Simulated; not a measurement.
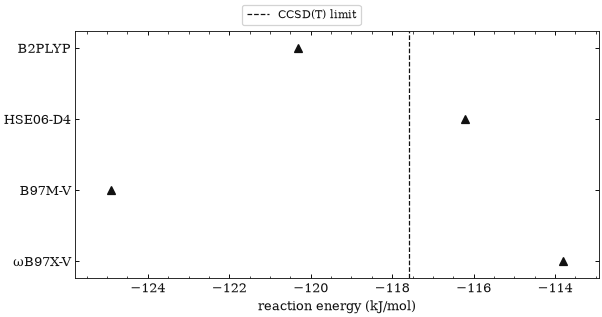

Electronic reaction energy of CH₇BN₂ (NBCN) + H₂ ([H][H]) → CH₆BN (CBN) + NH₃ (N) (SMILES in brackets) at several levels (functionals in def2-TZVPP unless a basis is named), isolated molecules at PBE0-D4 triple-zeta geometries, minima by their frequencies, no zero-point or thermal terms. The line is frozen-core CCSD(T) at the basis limit (MP2 extrapolated from triple and quadruple zeta, plus CCSD(T) less MP2 in a smaller set). B2PLYP holds a correlation term that converges slowly with the basis, so part of the distance to the limit is basis error. No dispersion term is added to B2PLYP.

What do zero-point energy and temperature add?

Answer. Zero-point change 16.6 kJ/mol; at 298.15 K and 1 bar the CCSD(T) limit plus thermal terms gives an enthalpy of reaction of −102.9 and a free energy of −109.6 kJ/mol (harmonic PBE0-D4 modes, ideal gas).

Which level comes closest to the line (CCSD(T) limit), and which misses most?

Answer. Closest HSE06-D4 (−116.2 kJ/mol), against −117.6 kJ/mol; farthest B97M-V (−124.9 kJ/mol).

Note: one conformer of each flexible molecule.
